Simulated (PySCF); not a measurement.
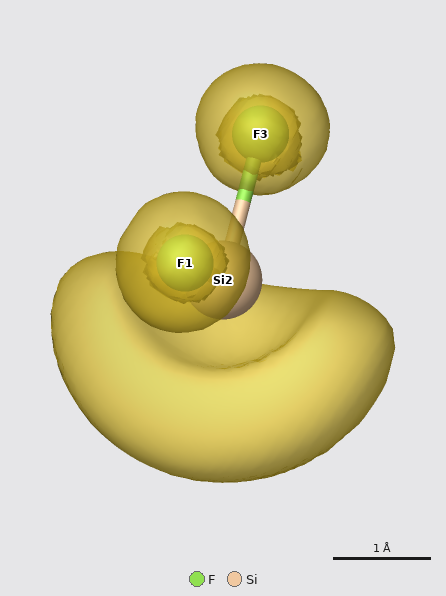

*F2Si (Silicon difluoride). Isosurface of the ELF at 0.8 (yellow), seen at an oblique angle. Only the valence region is drawn (cores and ρ < 0.01 e/Å³ removed).*

Geometry: PBE0-D3(BJ)/def2-TZVP.

Method: PBE0/pcSseg-2, SCF density, gas phase, non-relativistic in PySCF.

> What do the ELF domains correspond to?

At this value the surface marks out one lobe on Si, pointing away from the bonds (lone pairs) and two regions wrapped around F (its lone pairs, merged into a ring or cap).

Values along some short contacts:
Si–F (1.60 Å): the ELF peaks at about 0.85 in the valence shell of F, 0.5 Å from its nucleus, and is about 0.55 at the midpoint.

Timing: the PBE0/pcSseg-2 NMR shielding run behind this (3 atoms in its input) needed 7.5 s of wall time on one thread of Arm Neoverse N1, with a peak memory of 0.49 GiB. The host was shared with other jobs.
